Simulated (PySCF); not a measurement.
C$_{5}$H$_{5}$AlF$_{3}$N (Al(py)F3)

The calculation's input:

```
{"job": {"kind": "uv", "xc": "B3LYP", "basis": "def2-SVPD", "ip": false, "nstates": 15}, "charge": 0, "multiplicity": 1}
Al    -0.004260     0.013312    -2.534294
N     -0.000686     0.001750    -0.553748
C      1.024332     0.544359     0.116669
C      1.049615     0.568806     1.504088
C     -0.014089     0.000263     2.202180
C     -1.063320    -0.581445     1.493373
C     -1.018345    -0.567079     0.106382
H      1.832243     0.947879    -0.498956
H      1.895173     1.020779     2.024493
H     -0.021884     0.004288     3.294800
H     -1.906150    -1.048516     2.004787
H     -1.790350    -1.022786    -0.518772
F      1.647797    -0.025412    -2.805466
F     -0.745311     1.434128    -2.996832
F     -0.917526    -1.366446    -2.794714
```

Command:

```sh
OMP_NUM_THREADS=1 python probes_run.py task.json out
```

Geometry: PBE0-D3(BJ)/def2-SVP.

Level of theory: B3LYP/def2-SVPD, SCF density, gas phase (PySCF 2.14.0).

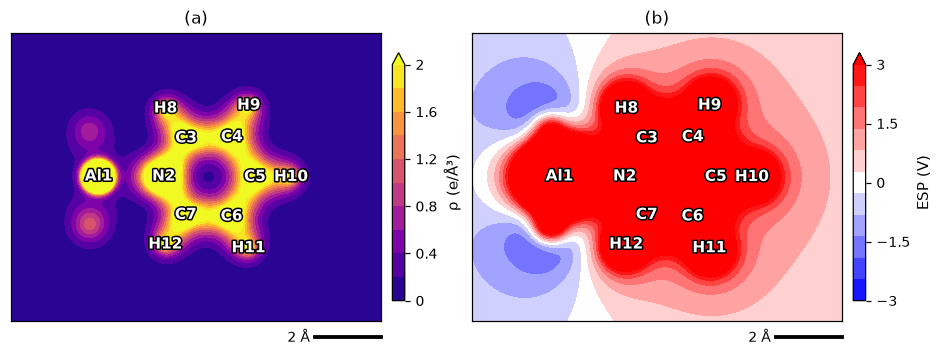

Figure 1. (a) electron density; (b) molecular electrostatic potential on the plane of atoms C7, C6 and H11.

Read the bonding off the picture.

Answer. The plane passes through Al, N, C and H nuclei. C–N (1.34 Å): ρ is about 2.4 e/Å³ halfway. C–C (1.39 Å): the density is about 2.1 e/Å³ at the midpoint. Al–N (1.98 Å): the density is about 0.58 e/Å³ at the midpoint. C–H (1.09 Å): ρ at the midpoint is about 2 e/Å³. In this plane, outside the dense part of the molecule, the potential is most negative (−1.8 V) near F15, which lies off the plane.

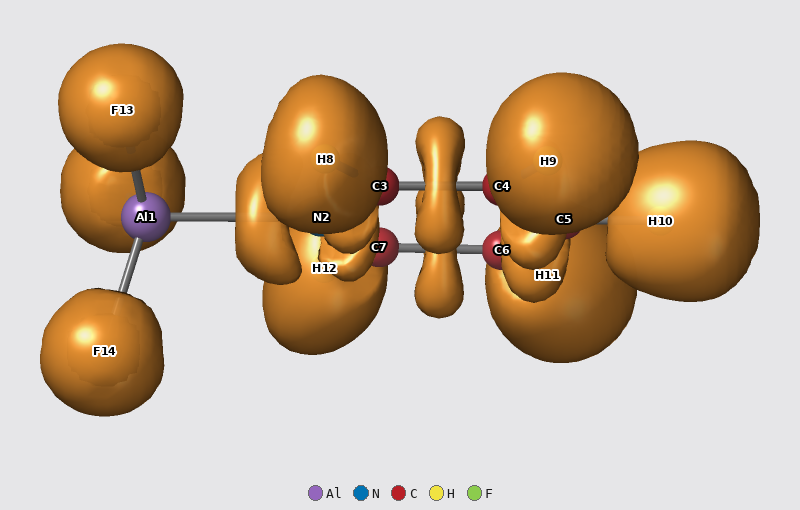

Figure 2. Isosurface of the ELF at 0.8 (orange), seen from one side. Only the valence region is drawn (cores and ρ < 0.01 e/Å³ removed).

Describe the localisation domains.

Answer. The ELF exceeds this value in four regions between bonded C–C atoms (shared pairs), two regions between bonded C–N atoms (shared pairs), five regions around hydrogen nuclei, one lobe of the valence shell of N pointing towards Al and three regions wrapped around F (the valence shell of each). Profiles from the grid: C–N (1.34 Å): the ELF peaks at about 0.90 between the atoms: localised, covalent bonding. C–C (1.39 Å): the ELF peaks at about 0.95 between the atoms; localised, covalent bonding.

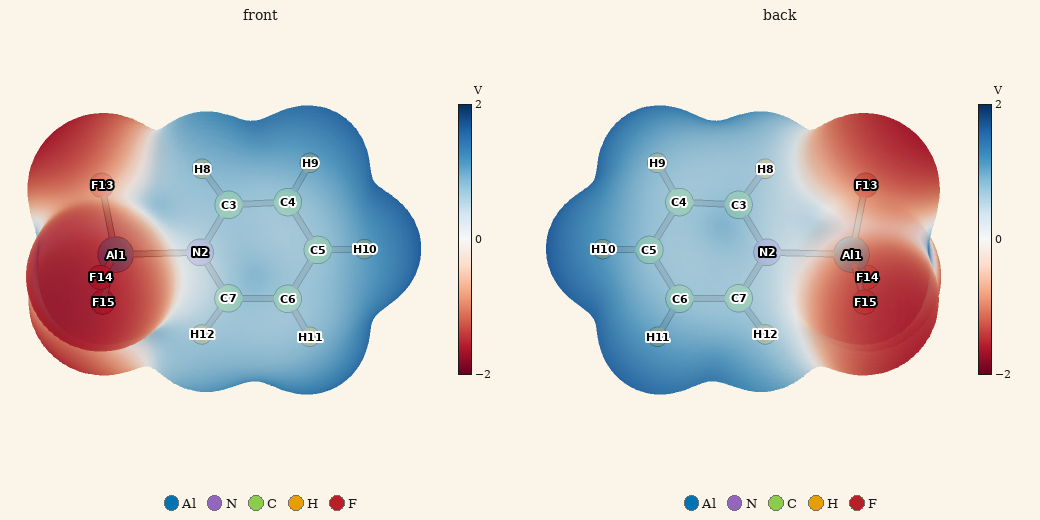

Figure 3. The electrostatic potential painted on the density surface at 0.001 e/bohr³, seen from the front and from behind; the colour scale runs from red (negative) to blue (positive).

Where is the surface potential most negative and most positive?

Answer. The most negative region (about −1.7 V) lies over F14, the most positive (about +1.6 V) over H10.

Timing: the TDDFT B3LYP/def2-SVPD run behind this (15 atoms in its input) took 82 s of wall time on one thread of Arm Neoverse V1, with a peak memory of 1 GiB. The host was shared with other jobs.
